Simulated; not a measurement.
# SnC2: one candidate of a structure search, part 2 of 3

Where does this trial cell of SnC2 go when cell and atoms are let free?

DFT PBE, scalar-relativistic, plane waves, PAW.

## Step 3: Coarse relaxation

Contents of input.yaml:

```yaml
crystal:
  lattice:
    - [0.0, 3.91452955, 3.91452955]
    - [3.91452955, 0.0, 3.91452955]
    - [3.91452955, 3.91452955, 0.0]
  atoms:
    - { symbol: Sn, position: [0.0, 0.0, 0.0] }
    - { symbol: Sn, position: [0.25, 0.25, 0.25] }
    - { symbol: C, position: [0.625, 0.625, 0.625] }
    - { symbol: C, position: [0.125, 0.625, 0.625] }
    - { symbol: C, position: [0.625, 0.625, 0.125] }
    - { symbol: C, position: [0.625, 0.125, 0.625] }
basis:
  ecutwfc: 420
kpoints:
  mp_grid: { grid: [4, 4, 4] }
hamiltonian:
  xc: pbe
scf:
  occupations: { method: gaussian, width: 0.1 }
  lower_state_search: "off"
output:
  forces: true
  stress: true
  eigenvalues: true
relax:
  adjacent_minimum: "off"
  f_tol: 0.04
  max_steps: 70
  cell: { stress_tol: 0.4 }
```

Command:

```
$ dft run input.yaml --threads 1 --pin off --max-ram 2560MiB --backend cpu --events-out ev --progress --plain --runs-dir out
```

Output:

```text
Warning: RAYON_NUM_THREADS=1 ignored (pool sized by the plan → 1); use --threads N
Engine: dft, aarch64-unknown-linux-gnu
Pseudopotentials: kind: paw
Pseudopotential: Sn, paw, valence charge 14, recommended cutoff 420 eV (normal), Sn.paw
Pseudopotential: C, paw, valence charge 4, recommended cutoff 420 eV (normal), C.paw
Functional definition: PBE
  parameter kappa = 0.804
  parameter beta = 0.06672455060314922
  exchange = pbe_x(kappa = kappa, mu = beta*pi^2/3)
  correlation = pbe_c(beta = beta)
Crystal: 6 atoms, lattice volume = 119.969 Å³
Basis set: ecut = 420 eV, 2397 PW (Γ), exchange–correlation on 80×80×80 points (8 copies of the dense FFT grid, shifted against one another)
Bands: 28, of which v1, the nominal top of the filled ones, is band 22 counted from 1 (21 counted from 0)
Symmetry: 48 space group operations
Space group: Fd-3m (ITA 227), of the structure as read, at distance tolerance 4.9e-5 Å
k-points: 8 of 64
Non-local potential: Sn, projectors of the file, l = 0: 2, l = 1: 2, l = 2: 2, l = 3: 2
Non-local potential: C, projectors of the file, l = 0: 2, l = 1: 2, l = 2: 1
PAW form: soft (Blöchl's): semilocal exchange-correlation on the pseudo side does not see the compensation charge
PAW one-centre angular grid: Sn, 590 points (default); XC on 64 Gauss nodes
PAW one-centre angular grid: C, 110 points (default); XC on 64 Gauss nodes
Initial density: superposition of atomic densities (neutral atoms: chi_scale 0, normalization atom), corrected by the library's trained network
Initial wavefunctions: pseudopotential atomic-orbital guess
Functional: x = pbe(κ = 0.804, μ = 0.2195149727645171), c = pbe(β = 0.06672455060314922)
SCF iter   1: F=—  HF=-13030.132875 eV  |F-HF|=—  |Δ(HF+E_count)|=         —  Δρ=2.04e-3  dr2=5.92e-3  ethr=1.77e-3  ⟨swp⟩=6.0  Hψ=972  notcnv=0
preconditioner: auto → Resta (q_TF=auto, 2.308 Å⁻¹)  ε∞=3.7  [insulator: Δε(μ)=0.167 eV  Ē_g=13.574 eV  σ=0.100 eV  W_gap=0.56  n_scr=26 (ndim 8)  ℏωp=22.5 eV  f_vac=0.000  D(μ)=7.73/eV (n_scr^D=64)  ε∞_Penn≈3.7]
SCF iter   2: F=—  HF=-13030.131572 eV  |F-HF|=—  |Δ(HF+E_count)|=   1.30e-3  Δρ=1.11e-3  dr2=1.03e-3  ethr=1.35e-5  ⟨swp⟩=2.0  Hψ=397  notcnv=0
SCF iter   3: F=—  HF=-13030.131744 eV  |F-HF|=—  |Δ(HF+E_count)|=   1.71e-4  Δρ=2.40e-4  dr2=6.14e-5  ethr=2.35e-6  ⟨swp⟩=2.6  Hψ=415  notcnv=0
SCF iter   4: F=—  HF=-13030.131768 eV  |F-HF|=—  |Δ(HF+E_count)|=   2.40e-5  Δρ=6.97e-5  dr2=5.55e-6  ethr=1.40e-7  ⟨swp⟩=3.0  Hψ=430  notcnv=0
SCF iter   5: F=—  HF=-13030.131770 eV  |F-HF|=—  |Δ(HF+E_count)|=   2.22e-6  Δρ=1.38e-5  dr2=1.36e-7  ethr=1.26e-8  ⟨swp⟩=2.0  Hψ=397  notcnv=0
SCF iter   6: F=-13030.131770 eV  HF=-13030.131770 eV  |F-HF|=3.22e-10  |Δ(HF+E_count)|=   1.66e-8  Δρ=1.14e-6  dr2=1.63e-9  ethr=2.27e-10  ⟨swp⟩=6.5  Hψ=925  notcnv=0
SCF 1 converged in 6 iterations: F = -13030.131770 eV  dr2 = 1.63e-9
relax step   1: F+E_penalty+E_count = -13030.13176987 eV  Δ(F+E_penalty+E_count) = +0.000e0 eV  max|allowed force component| = 1.349e-17 eV/Å  Δτ_max = 0.0000 Å  P = -16.400 GPa  Ω = 119.969 Å³  (6 SCF iters, dr2 threshold 1.00e-7 eV, accepted)
Crystal: 6 atoms, lattice volume = 103.265 Å³
Basis set: ecut = 420 eV, 1989 PW (Γ), exchange–correlation on 80×80×80 points (8 copies of the dense FFT grid, shifted against one another)
Initial density: handed on by an earlier stage of this run
Initial wavefunctions: those handed on with the density
iter 1 solved again at ethr=9.68e-6 eV; its pass at ethr=3.10e-3 eV (dr2=4.26e-3 eV) is discarded
SCF iter   1: F=—  HF=-13031.822258 eV  |F-HF|=—  |Δ(HF+E_count)|=         —  Δρ=2.04e-3  dr2=4.35e-3  ethr=9.68e-6  ⟨swp⟩=1.9  Hψ=1481  notcnv=0
preconditioner: auto → Kerker (q_TF=auto, 2.367 Å⁻¹)  [metal: Δε(μ)=0.066 eV  Ē_g=13.991 eV  σ=0.100 eV  W_gap=0.34  n_scr=14 (ndim 8)  ℏωp=24.2 eV  f_vac=0.000  D(μ)=6.91/eV (n_scr^D=64)]
SCF iter   2: F=—  HF=-13031.822237 eV  |F-HF|=—  |Δ(HF+E_count)|=   2.08e-5  Δρ=1.22e-3  dr2=1.25e-3  ethr=9.68e-6  ⟨swp⟩=1.8  Hψ=250  notcnv=0
SCF iter   3: F=—  HF=-13031.822323 eV  |F-HF|=—  |Δ(HF+E_count)|=   8.63e-5  Δρ=2.33e-4  dr2=5.06e-5  ethr=2.84e-6  ⟨swp⟩=2.0  Hψ=273  notcnv=0
SCF iter   4: F=—  HF=-13031.822330 eV  |F-HF|=—  |Δ(HF+E_count)|=   6.69e-6  Δρ=6.35e-5  dr2=4.28e-6  ethr=1.15e-7  ⟨swp⟩=2.5  Hψ=301  notcnv=0
iter 5 did not close the SCF: its close was put off for the readings that it lacked (scf_convergence_deferred on its scf_iter line)
SCF iter   5: F=-13031.822331 eV  HF=-13031.822331 eV  |F-HF|=3.39e-9  |Δ(HF+E_count)|=   9.09e-7  Δρ=1.14e-5  dr2=1.36e-7  ethr=9.73e-9  ⟨swp⟩=2.0  Hψ=402  notcnv=0
SCF iter   6: F=-13031.822331 eV  HF=-13031.822331 eV  |F-HF|=1.40e-9  |Δ(HF+E_count)|=   2.50e-8  Δρ=2.51e-6  dr2=7.82e-9  ethr=3.09e-10  ⟨swp⟩=2.6  Hψ=851  notcnv=0
SCF 2 converged in 6 iterations: F = -13031.822331 eV  dr2 = 7.82e-9
relax step   2: F+E_penalty+E_count = -13031.82233077 eV  Δ(F+E_penalty+E_count) = -1.691e0 eV  max|allowed force component| = 7.093e-17 eV/Å  Δτ_max = 0.0000 Å  P = -15.425 GPa  Ω = 103.265 Å³  energy of the carried Pulay correction = +1.883e-2 eV  (6 SCF iters, dr2 threshold 6.00e-7 eV, accepted)
Crystal: 6 atoms, lattice volume = 88.188 Å³
Basis set: ecut = 420 eV, 1759 PW (Γ), exchange–correlation on 80×80×80 points (8 copies of the dense FFT grid, shifted against one another)
iter 1 solved again at ethr=3.52e-5 eV; its pass at ethr=3.10e-3 eV (dr2=1.55e-2 eV) is discarded
SCF iter   1: F=—  HF=-13033.084548 eV  |F-HF|=—  |Δ(HF+E_count)|=         —  Δρ=4.70e-3  dr2=1.55e-2  ethr=3.52e-5  ⟨swp⟩=1.8  Hψ=1375  notcnv=0
preconditioner: auto → none  [insulator: Δε(μ)=0.183 eV  Ē_g=14.413 eV  σ=0.100 eV  W_gap=0.67  n_scr=14 (ndim 8)  ℏωp=26.2 eV  f_vac=0.000  D(μ)=7.23/eV (n_scr^D=64)  ε∞_Penn≈4.3]
SCF iter   2: F=—  HF=-13033.081059 eV  |F-HF|=—  |Δ(HF+E_count)|=   3.49e-3  Δρ=1.48e-3  dr2=1.47e-3  ethr=3.51e-5  ⟨swp⟩=2.2  Hψ=282  notcnv=0
SCF iter   3: F=—  HF=-13033.080968 eV  |F-HF|=—  |Δ(HF+E_count)|=   9.18e-5  Δρ=2.25e-4  dr2=6.67e-5  ethr=3.34e-6  ⟨swp⟩=2.1  Hψ=310  notcnv=0
SCF iter   4: F=—  HF=-13033.080970 eV  |F-HF|=—  |Δ(HF+E_count)|=   1.83e-6  Δρ=8.71e-5  dr2=4.33e-6  ethr=1.52e-7  ⟨swp⟩=2.0  Hψ=309  notcnv=0
iter 5 did not close the SCF: its close was put off for the readings that it lacked (scf_convergence_deferred on its scf_iter line)
SCF iter   5: F=-13033.080972 eV  HF=-13033.080972 eV  |F-HF|=3.46e-8  |Δ(HF+E_count)|=   2.92e-6  Δρ=8.68e-6  dr2=2.85e-8  ethr=9.84e-9  ⟨swp⟩=2.2  Hψ=312  notcnv=0
SCF iter   6: F=-13033.080973 eV  HF=-13033.080973 eV  |F-HF|=1.16e-10  |Δ(HF+E_count)|=   3.89e-8  Δρ=1.19e-6  dr2=6.21e-10  ethr=6.47e-11  ⟨swp⟩=2.0  Hψ=800  notcnv=0
SCF 3 converged in 6 iterations: F = -13033.080973 eV  dr2 = 6.21e-10
relax step   3: F+E_penalty+E_count = -13033.08097250 eV  Δ(F+E_penalty+E_count) = -1.259e0 eV  max|allowed force component| = 1.249e-16 eV/Å  Δτ_max = 0.0000 Å  P = -9.547 GPa  Ω = 88.188 Å³  energy of the carried Pulay correction = +3.843e-2 eV  (6 SCF iters, dr2 threshold 6.00e-7 eV, accepted)
Crystal: 6 atoms, lattice volume = 74.655 Å³
Basis set: ecut = 420 eV, 1459 PW (Γ), exchange–correlation on 80×80×80 points (8 copies of the dense FFT grid, shifted against one another)
iter 1 solved again at ethr=7.48e-5 eV; its pass at ethr=3.10e-3 eV (dr2=3.29e-2 eV) is discarded
SCF iter   1: F=—  HF=-13033.384643 eV  |F-HF|=—  |Δ(HF+E_count)|=         —  Δρ=7.82e-3  dr2=3.30e-2  ethr=7.48e-5  ⟨swp⟩=1.1  Hψ=1406  notcnv=0
preconditioner: auto → Kerker (q_TF=auto, 2.498 Å⁻¹)  [metal: Δε(μ)=0.012 eV  Ē_g=14.881 eV  σ=0.100 eV  W_gap=0.07  n_scr=14 (ndim 8)  ℏωp=28.5 eV  f_vac=0.000  D(μ)=9.43/eV (n_scr^D=136)]
SCF iter   2: F=—  HF=-13033.378701 eV  |F-HF|=—  |Δ(HF+E_count)|=   5.94e-3  Δρ=4.28e-3  dr2=1.08e-2  ethr=7.48e-5  ⟨swp⟩=1.0  Hψ=224  notcnv=0
SCF iter   3: F=—  HF=-13033.375728 eV  |F-HF|=—  |Δ(HF+E_count)|=   2.97e-3  Δρ=6.07e-4  dr2=1.93e-4  ethr=2.46e-5  ⟨swp⟩=2.0  Hψ=321  notcnv=0
SCF iter   4: F=—  HF=-13033.375757 eV  |F-HF|=—  |Δ(HF+E_count)|=   2.95e-5  Δρ=1.06e-4  dr2=6.34e-6  ethr=4.40e-7  ⟨swp⟩=2.0  Hψ=296  notcnv=0
iter 5 did not close the SCF: its close was put off for the readings that it lacked (scf_convergence_deferred on its scf_iter line)
SCF iter   5: F=-13033.375756 eV  HF=-13033.375756 eV  |F-HF|=1.89e-7  |Δ(HF+E_count)|=   8.89e-7  Δρ=2.48e-5  dr2=3.72e-7  ethr=1.44e-8  ⟨swp⟩=2.0  Hψ=405  notcnv=0
SCF iter   6: F=-13033.375756 eV  HF=-13033.375756 eV  |F-HF|=1.89e-8  |Δ(HF+E_count)|=   4.23e-8  Δρ=6.10e-6  dr2=3.47e-8  ethr=8.45e-10  ⟨swp⟩=2.6  Hψ=855  notcnv=0
SCF 4 converged in 6 iterations: F = -13033.375756 eV  dr2 = 3.47e-8
relax step   4: F+E_penalty+E_count = -13033.37575622 eV  Δ(F+E_penalty+E_count) = -2.948e-1 eV  max|allowed force component| = 1.465e-16 eV/Å  Δτ_max = 0.0000 Å  P = +5.044 GPa  Ω = 74.655 Å³  energy of the carried Pulay correction = +5.860e-2 eV  (6 SCF iters, dr2 threshold 6.00e-7 eV, accepted)
Crystal: 6 atoms, lattice volume = 78.149 Å³
Basis set: ecut = 420 eV, 1471 PW (Γ), exchange–correlation on 80×80×80 points (8 copies of the dense FFT grid, shifted against one another)
iter 1 solved again at ethr=8.63e-6 eV; its pass at ethr=3.10e-3 eV (dr2=3.80e-3 eV) is discarded
SCF iter   1: F=—  HF=-13033.424960 eV  |F-HF|=—  |Δ(HF+E_count)|=         —  Δρ=2.55e-3  dr2=3.85e-3  ethr=8.63e-6  ⟨swp⟩=2.0  Hψ=1312  notcnv=0
preconditioner: auto → Kerker (q_TF=auto, 2.479 Å⁻¹)  [metal: Δε(μ)=0.047 eV  Ē_g=14.813 eV  σ=0.100 eV  W_gap=0.26  n_scr=14 (ndim 8)  ℏωp=27.9 eV  f_vac=0.000  D(μ)=9.83/eV (n_scr^D=136)]
SCF iter   2: F=—  HF=-13033.424265 eV  |F-HF|=—  |Δ(HF+E_count)|=   6.95e-4  Δρ=1.38e-3  dr2=1.22e-3  ethr=8.63e-6  ⟨swp⟩=1.0  Hψ=224  notcnv=0
SCF iter   3: F=—  HF=-13033.423934 eV  |F-HF|=—  |Δ(HF+E_count)|=   3.30e-4  Δρ=1.99e-4  dr2=2.19e-5  ethr=2.78e-6  ⟨swp⟩=2.0  Hψ=320  notcnv=0
SCF iter   4: F=—  HF=-13033.423936 eV  |F-HF|=—  |Δ(HF+E_count)|=   1.28e-6  Δρ=2.56e-5  dr2=3.22e-7  ethr=4.99e-8  ⟨swp⟩=2.8  Hψ=339  notcnv=0
iter 5 did not close the SCF: its close was put off for the readings that it lacked (scf_convergence_deferred on its scf_iter line)
SCF iter   5: F=-13033.423936 eV  HF=-13033.423936 eV  |F-HF|=1.54e-8  |Δ(HF+E_count)|=   8.21e-8  Δρ=5.99e-6  dr2=3.00e-8  ethr=7.31e-10  ⟨swp⟩=2.6  Hψ=423  notcnv=0
SCF iter   6: F=-13033.423936 eV  HF=-13033.423936 eV  |F-HF|=1.65e-9  |Δ(HF+E_count)|=   1.60e-9  Δρ=1.56e-6  dr2=1.83e-9  ethr=6.83e-11  ⟨swp⟩=2.0  Hψ=725  notcnv=0
SCF 5 converged in 6 iterations: F = -13033.423936 eV  dr2 = 1.83e-9
relax step   5: F+E_penalty+E_count = -13033.42393569 eV  Δ(F+E_penalty+E_count) = -4.818e-2 eV  max|allowed force component| = 1.334e-16 eV/Å  Δτ_max = 0.0000 Å  P = +0.058 GPa  Ω = 78.149 Å³  energy of the carried Pulay correction = +5.313e-2 eV  (6 SCF iters, dr2 threshold 6.00e-7 eV, accepted)
Basis set: ecut = 420 eV, 1471 PW (Γ), exchange–correlation on 72×72×72 points (8 copies of the dense FFT grid, shifted against one another)
Initial wavefunctions: pseudopotential atomic-orbital guess (no wavefunctions were taken with the density)
iter 1 solved again at ethr=1.69e-7 eV; its pass at ethr=3.10e-3 eV (dr2=7.45e-5 eV) is discarded
SCF iter   1: F=—  HF=-13033.410552 eV  |F-HF|=—  |Δ(HF+E_count)|=         —  Δρ=4.47e-4  dr2=2.19e-5  ethr=1.69e-7  ⟨swp⟩=2.9  Hψ=1443  notcnv=0
preconditioner: auto → Kerker (q_TF=auto, 2.479 Å⁻¹)  [metal: Δε(μ)=0.050 eV  Ē_g=14.799 eV  σ=0.100 eV  W_gap=0.28  n_scr=14 (ndim 8)  ℏωp=27.9 eV  f_vac=0.000  D(μ)=9.72/eV (n_scr^D=136)]
SCF iter   2: F=—  HF=-13033.410611 eV  |F-HF|=—  |Δ(HF+E_count)|=   5.86e-5  Δρ=2.37e-4  dr2=5.54e-6  ethr=4.97e-8  ⟨swp⟩=2.6  Hψ=393  notcnv=0
SCF iter   3: F=—  HF=-13033.410639 eV  |F-HF|=—  |Δ(HF+E_count)|=   2.86e-5  Δρ=2.63e-5  dr2=1.39e-7  ethr=1.26e-8  ⟨swp⟩=2.0  Hψ=325  notcnv=0
SCF iter   4: F=—  HF=-13033.410636 eV  |F-HF|=—  |Δ(HF+E_count)|=   3.26e-6  Δρ=2.54e-6  dr2=6.87e-9  ethr=3.16e-10  ⟨swp⟩=2.0  Hψ=325  notcnv=0
iter 5 did not close the SCF: its close was put off for the readings that it lacked (scf_convergence_deferred on its scf_iter line)
SCF iter   5: F=-13033.410636 eV  HF=-13033.410636 eV  |F-HF|=4.37e-11  |Δ(HF+E_count)|=   1.91e-9  Δρ=5.89e-7  dr2=2.16e-10  ethr=1.56e-11  ⟨swp⟩=2.4  Hψ=405  notcnv=0
SCF iter   6: F=-13033.410636 eV  HF=-13033.410636 eV  |F-HF|=1.09e-11  |Δ(HF+E_count)|=  3.64e-12  Δρ=8.37e-8  dr2=8.41e-12  ethr=1.00e-12  ⟨swp⟩=1.5  Hψ=598  notcnv=0
SCF 6 converged in 6 iterations: F = -13033.410636 eV  dr2 = 8.41e-12
relax step   6: F+E_penalty+E_count = -13033.41063618 eV  Δ(F+E_penalty+E_count) = +1.330e-2 eV  max|allowed force component| = 1.473e-16 eV/Å  Δτ_max = 0.0000 Å  P = -0.141 GPa  Ω = 78.149 Å³  stress off target by 1.41e-1 GPa  SCF on the basis re-selected at this cell (its energy is not comparable with the rows above)  (6 SCF iters)
basis re-selected at this cell: Δ(F+E_penalty+E_count) = +1.330e-2 eV, ΔP = -0.199 GPa vs the last step (what re-selecting the basis moved, of the pressure what is left beyond the Pulay correction that the steps carried, after the strain that the cell walked since its last selection, with what the two solves' SCF thresholds leave and, on support functions, any second-order correction that the steps lacked; it is no measure of the basis error at this ecutwfc). The dense FFT grid was sized anew with the basis: this SCF ran on 36×36×36 points, the steps before it on 40×40×40, so part of this shift can come from that change (see relax.cell in the input reference). This SCF's stress stands 1.41e-1 GPa from its target on what of the cell is left free (relax.cell.stress_tol is 4.00e-1 GPa) and its largest allowed force component is 1.47e-16 eV/Å (relax.f_tol is 4.00e-2 eV/Å): within both
SCF converged after 6 iterations
Free energy (F): -13033.410636 eV
Harris-Foulkes:  -13033.410636 eV  (|F-HF|=1.09e-11)
Internal energy: -13033.362038 eV  (E = F + TS)
E sigma→0 (E₀):  -13033.386337 eV
Entropy (-TS):   -0.048598 eV (-8.100 meV/atom)
Fermi energy:    11.047648 eV
--- Per-component energies (eV) ---
  E_band       = -71.539354
  E_kinetic    = 677.649070
  E_local      = -1722.451974  (includes V_loc(G=0)·N_el)
  E_nonlocal   = 49.557818
  E_hartree    = 1031.941070
  E_xc         = -948.638207
  E_vxc        = -418.250931  (∫ρ·V_xc dr)
  E_paw        = -8658.699423  (= ΣΔE_a)
  E_vpaw       = -721.925590  (= ΣTr[D̂ρ^β])
  E_aug_tail   = 0.000004  (compensation charges beyond the density's cutoff)
  E_ewald      = -3462.720396
  E_smearing   = -0.048598  (= −TS)
  E_closure    = 0.000000  (closes the sum)
  Σ components = -13033.410636   (vs F -13033.410636, Δ=0.00e0)
--- Forces (eV/Å), atoms counted from 1 ---
  atom   1  Sn    -0.00000000    -0.00000000    -0.00000000
  atom   2  Sn     0.00000000     0.00000000     0.00000000
  atom   3  C     -0.00000000     0.00000000     0.00000000
  atom   4  C     -0.00000000    -0.00000000    -0.00000000
  atom   5  C     -0.00000000     0.00000000    -0.00000000
  atom   6  C     -0.00000000    -0.00000000     0.00000000
  max |Σ_I F_I| component: 4.63e-17 eV/Å
--- Stress (GPa, compression-positive) ---
       -0.140808      -0.000000      -0.000000
        0.000000      -0.140808      -0.000000
        0.000000      -0.000000      -0.140808
  P = ⅓ Tr σ = -0.1408 GPa (-1.408 kbar)
--- Band table (eV; the first three rows and the last of 8) ---
  k-point 0: bands = ["-10.4471", "-10.4471", "-10.4471", "-10.4015", "-10.4015", "-10.1865", "-10.1865", "-10.1865", "-10.1670", "-10.1670", "-3.3881", "3.6031", "3.6031", "3.6031", "5.0981", "5.3889", "6.5746", "6.5746", "6.5746", "8.9172", "8.9172", "9.9116", "10.7713", "10.7713", "10.7713", "14.2969", "14.2969", "14.2969"]
  k-point 1: bands = ["-10.4654", "-10.4654", "-10.4369", "-10.3726", "-10.3726", "-10.2102", "-10.2102", "-10.1985", "-10.1490", "-10.1490", "-2.8509", "1.4605", "3.4082", "3.4082", "4.1858", "6.7699", "6.7699", "6.9366", "7.3704", "8.4355", "8.4355", "9.6740", "12.7199", "12.7199", "13.2045", "13.2045", "13.6441", "14.3459"]
  k-point 2: bands = ["-10.4711", "-10.4711", "-10.4272", "-10.3609", "-10.3609", "-10.2176", "-10.2176", "-10.2101", "-10.1429", "-10.1429", "-1.6400", "-0.6532", "3.2798", "3.2798", "3.8389", "6.3368", "6.3368", "6.5752", "8.7764", "10.1242", "10.1242", "10.7957", "10.7957", "11.5598", "12.8868", "14.3972", "14.5714", "14.6420"]
  k-point 7: bands = ["-10.4981", "-10.4981", "-10.3442", "-10.3442", "-10.2929", "-10.2929", "-10.2568", "-10.2568", "-10.1171", "-10.1171", "-0.4084", "-0.4084", "1.1748", "1.1748", "5.2697", "5.2697", "7.1827", "7.1827", "10.4766", "10.4766", "10.9279", "10.9279", "11.9732", "11.9732", "13.0364", "13.0364", "14.3008", "14.3008"]
--- Relaxed structure (5 steps of the walk, 5 accepted, 1 SCFs on fresh bases) ---
  F+E_penalty+E_count = -13033.41063618 eV   max|allowed force component| = 1.473e-16 eV/Å   (the final SCF, on the basis selected at the relaxed cell)
  cell:  # Å, volume = 78.1491 Å³
    - [2.4770274510028615e-33, 3.393370450215001, 3.393370450215001]
    - [3.393370450215001, 2.0387460131508556e-33, 3.393370450215001]
    - [3.393370450215001, 3.393370450215001, 2.376911438157779e-33]
  atoms:
    - { symbol: Sn, position: [-6.066980487822164e-34, 5.220936572761312e-34, 4.841049615443477e-34] }
    - { symbol: Sn, position: [0.25000000000000006, 0.25000000000000006, 0.25000000000000006] }
    - { symbol: C, position: [0.6250000000000001, 0.6250000000000001, 0.6250000000000001] }
    - { symbol: C, position: [0.125, 0.6250000000000001, 0.6250000000000002] }
    - { symbol: C, position: [0.6250000000000001, 0.6250000000000001, 0.125] }
    - { symbol: C, position: [0.6250000000000001, 0.125, 0.6250000000000002] }
```

Wall time 12 s (1 thread of Arm Neoverse V1, shared host); peak memory 0.37 GiB.

Relaxation path:

```csv
step,E - E(step 1) (eV/cell),largest force component (eV/Å),pressure (GPa),volume (Å³)
1,0.0000,0.0000,-16.40,119.97
2,-1.6906,0.0000,-15.42,103.26
3,-2.9492,0.0000,-9.55,88.19
4,-3.2440,0.0000,5.04,74.66
5,-3.2922,0.0000,0.06,78.15
6,-3.2789,0.0000,-0.14,78.15
```

Step 1 is the start. Step 6 repeats the geometry before it on a plane-wave basis chosen anew for that cell, so its energy need not be comparable with the rows above.

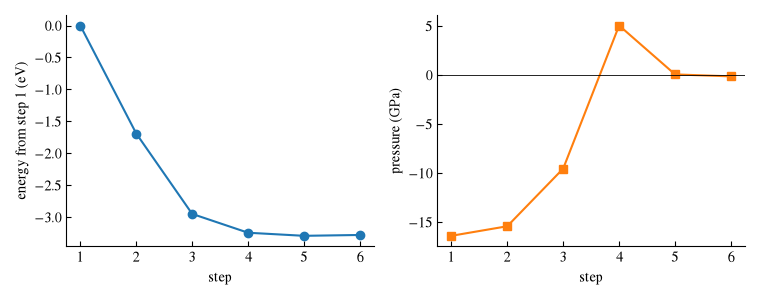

Energy and pressure along the relaxation.

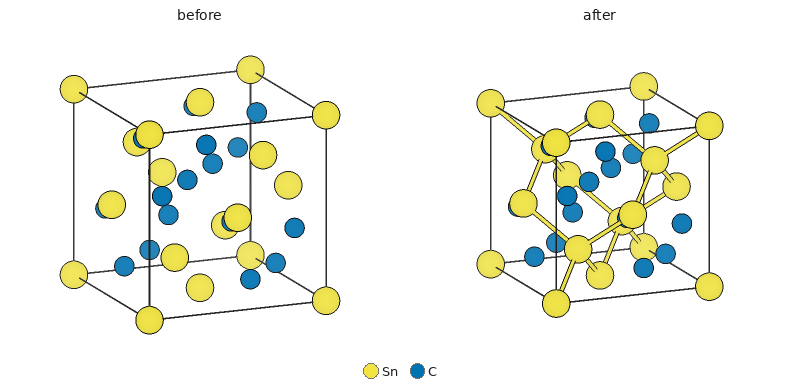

The structure before (left) and after (right) the relaxation, drawn at the same scale.

Lengths and angles in the start's conventional setting:

|  | before | after | change |
| --- | --- | --- | --- |
| a (Å) | 7.829 | 6.787 | -13.3 % |
| b (Å) | 7.829 | 6.787 | -13.3 % |
| c (Å) | 7.829 | 6.787 | -13.3 % |
| volume (Å³/atom) | 19.99 | 13.02 | -34.9 % |
| shortest distance (Å) | 2.768 | 2.399 | -13.3 % |
| space group (0.01 Å) | Fd-3m | Fd-3m | same |

The run keeps the 48 symmetry operations of the start, so it could not have lowered the symmetry.

[end of part 2 of 3]
